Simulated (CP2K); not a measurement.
# PM6 run of WO3F− (SMILES [O]=[W-](=[O])(=[O])[F])

Aim: the vertical electron affinity of WO3F− at PM6, from 2 runs. 

Program for the calculation: CP2K 2026.2.

2 further runs of the same task are left out: 1 that didn't finish, 1 set aside as unsound or not needed.

### Step 1. The system as given

WO3F− has 5 atoms, charge -1, and is taken as a singlet. As SMILES, `[O]=[W-](=[O])(=[O])[F]`. The shape comes from GFN2-xTB, which is rough for such elements, and wasn't checked as a minimum.

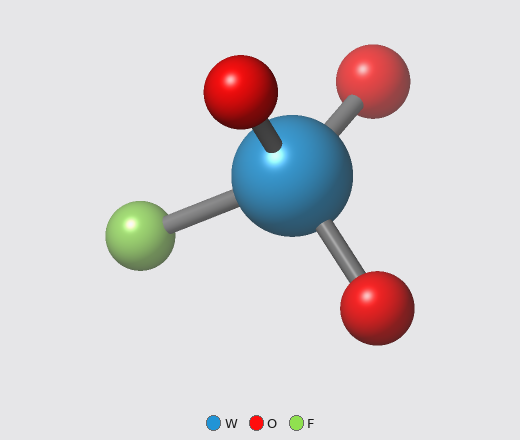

The structure, seen from a chosen angle (tungsten blue, oxygen red, fluorine green).

### Step 2. A single-point energy at PM6

Input file molecule.xyz:

```xyz
5

W      0.044770     0.077410     0.031980
O      0.013660    -0.013420     1.745060
O      1.642770     0.014430    -0.589260
O     -0.825570     1.432830    -0.558850
F     -0.875620    -1.511260    -0.628940
```

Input file gas.inp:

```
&global
  project_name gas
  run_type ENERGY
  print_level MEDIUM
&end global

&force_eval
  method Quickstep
  &dft
    charge -1
    &qs
      method PM6
      eps_default 1.0E-10
      &se
        &coulomb
          cutoff [angstrom] 50
          rc_range [angstrom] 0
        &end coulomb
        &exchange
          cutoff [angstrom] 50
          rc_range [angstrom] 0
        &end exchange
      &end se
    &end qs
    &poisson
      periodic NONE
      poisson_solver ANALYTIC
    &end poisson
    &scf
      scf_guess ATOMIC
      eps_scf 1.0E-06
      max_scf 100
      &diagonalization
        algorithm STANDARD
      &end diagonalization
      &mixing
        method DIRECT_P_MIXING
        alpha 0.4
      &end mixing
    &end scf
    &print
      &moments
        periodic F
        reference COM
        max_moment 1
      &end moments
      &mo ON
        energies T
        occupation_numbers T
        ndigits 6
        &each
          qs_scf 0
        &end each
        add_last NUMERIC
      &end mo
      &hirshfeld OFF
      &end hirshfeld
    &end print
  &end dft
  &subsys
    &cell
      abc 12.5 12.9 12.4
      periodic NONE
    &end cell
    &topology
      coord_file_name molecule.xyz
      coord_file_format XYZ
      &center_coordinates
      &end center_coordinates
    &end topology
  &end subsys
&end force_eval
```

Command:

```
$ OMP_NUM_THREADS=1 cp2k.psmp -i gas.inp -o gas.out
```

The log of the run:

```text
CP2K| version string:                                       CP2K version 2026.2
[...]
 GLOBAL| Method name                                                        CP2K
[...]
 GLOBAL| Run type                                                         ENERGY
[...]
                             - Atoms:                                          5
[...]
                             - Spherical basis functions:                     25
[...]
 Number of electrons:                                                         32
[...]
     1 P_Mix/Diag. 0.40E+00    0.0     1.07314292       -50.6486651829 -5.06E+01
[...]
    18 DIIS/Diag.  0.14E-06    0.0     0.00000042       -55.8055495896 -1.34E-11
  *** SCF run converged in    18 steps ***
  Core-core repulsion energy [eV]:                           1946.57010201571256
  Core Hamiltonian energy [eV]:                             -2609.15147535655842
  Two-electron integral energy [eV]:                        -1711.92971573832551
  Electronic energy [eV]:                                   -3465.11633322572106
  Total energy [eV]:                                        -1518.54623121000873
  Atomic reference energy [eV]:                              1516.00726039442975
  Heat of formation [kcal/mol]:                               -58.55006257536559
[...]
 SE_DIPOLE| Moment [Debye]          0.32038428       0.55197663       0.23240667
 SE_DIPOLE| Derivative [a.u.]       0.00000000       0.00000000       0.00000000
 ENERGY| Total FORCE_EVAL ( QS ) energy [hartree]            -55.805549589648344
[...]
```

Wall time 0.42 s (1 thread of Arm Neoverse N1, shared host); peak memory 0.14 GiB.

### Step 3. Doublet [WO3F]2− at the same level

molecule.xyz is that of step 2.

Input file run.inp:

```
&GLOBAL
 PROJECT run
 RUN_TYPE ENERGY
 PRINT_LEVEL MEDIUM
&END

&FORCE_EVAL
 METHOD QS
 &DFT
  CHARGE -2
  MULTIPLICITY 2
  UNRESTRICTED_KOHN_SHAM T
  # Quickstep
  &QS
   METHOD PM6
   EPS_DEFAULT 1.0E-10
   &SE
    &COULOMB
     CUTOFF [angstrom] 50
     RC_RANGE [angstrom] 0
    &END
    &EXCHANGE
     CUTOFF [angstrom] 50
     RC_RANGE [angstrom] 0
    &END
   &END
  &END
  &POISSON
   PERIODIC NONE
   POISSON_SOLVER ANALYTIC
  &END
  &SCF
   SCF_GUESS ATOMIC
   EPS_SCF 1.0E-06
   MAX_SCF 50
   &OT ON
    MINIMIZER CG
    PRECONDITIONER FULL_ALL
   &END
   &OUTER_SCF
    EPS_SCF 1.0E-06
    MAX_SCF 8
   &END
  &END
  # extra output
  &PRINT
   &MOMENTS
    PERIODIC F
    REFERENCE COM
    MAX_MOMENT 1
   &END
   &MO_CUBES
    NLUMO 5
    NHOMO -1
    WRITE_CUBE F
   &END
   &HIRSHFELD OFF
   &END
  &END
 &END
 # structure
 &SUBSYS
  # vacuum box
  &CELL
   ABC [angstrom] 12.5 12.9 12.4
   PERIODIC NONE
  &END
  &TOPOLOGY
   COORD_FILE_NAME molecule.xyz
   COORD_FILE_FORMAT XYZ
   &CENTER_COORDINATES
   &END
  &END
 &END
&END
```

Command:

```
$ OMP_NUM_THREADS=1 cp2k.psmp run.inp > run.out
```

The log of the run:

```text
CP2K| version string:                                       CP2K version 2026.2
[...]
 GLOBAL| Method name                                                        CP2K
[...]
 GLOBAL| Run type                                                         ENERGY
[...]
                             - Atoms:                                          5
[...]
                             - Spherical basis functions:                     25
[...]
 Number of electrons:                                                         17
[...]
     1 OT CG       0.15E+00    0.0     0.16226993       -50.7272387587 -5.07E+01
[...]
    16 OT CG       0.12E+01    0.0     0.00000085       -55.6093151000 -1.43E-09
  *** SCF run converged in    16 steps ***
  Core-core repulsion energy [eV]:                           1946.57010201571256
  Core Hamiltonian energy [eV]:                             -2665.53086254053142
  Two-electron integral energy [eV]:                        -1588.49131732315641
  Electronic energy [eV]:                                   -3459.77652120210905
  Total energy [eV]:                                        -1513.20641918639694
  Atomic reference energy [eV]:                              1516.00726039442975
  Heat of formation [kcal/mol]:                                64.58893776476387
[...]
 SE_DIPOLE| Moment [Debye]          0.19559884       0.36959723      -1.18100422
 SE_DIPOLE| Derivative [a.u.]       0.00000000       0.00000000       0.00000000
 *** WARNING in qs_scf_post_se.F:140 :: Printing of MO cube files not ***
 *** implemented for Semi-Empirical method.                           ***
 ENERGY| Total FORCE_EVAL ( QS ) energy [hartree]            -55.609315100003847
[...]
```

Wall time 2.3 s (1 thread of Arm Neoverse N1, shared host); peak memory 0.14 GiB.

### Step 4. Outcome

At PM6:

| quantity | value |
| --- | --- |
| singlet WO3F−: total energy | -55.80555 Eh |
| singlet WO3F−: HOMO energy | -4.82 eV |
| singlet WO3F−: heat of formation | -58.6 kcal/mol |
| doublet [WO3F]2−: total energy | -55.60932 Eh |
| doublet [WO3F]2−: heat of formation | 64.6 kcal/mol |
| vertical electron affinity (to the doublet dianion) | -5.340 eV |

What this shows: The dianion lies 5.34 eV (123 kcal/mol) above the anion: the electron isn't bound at this level.
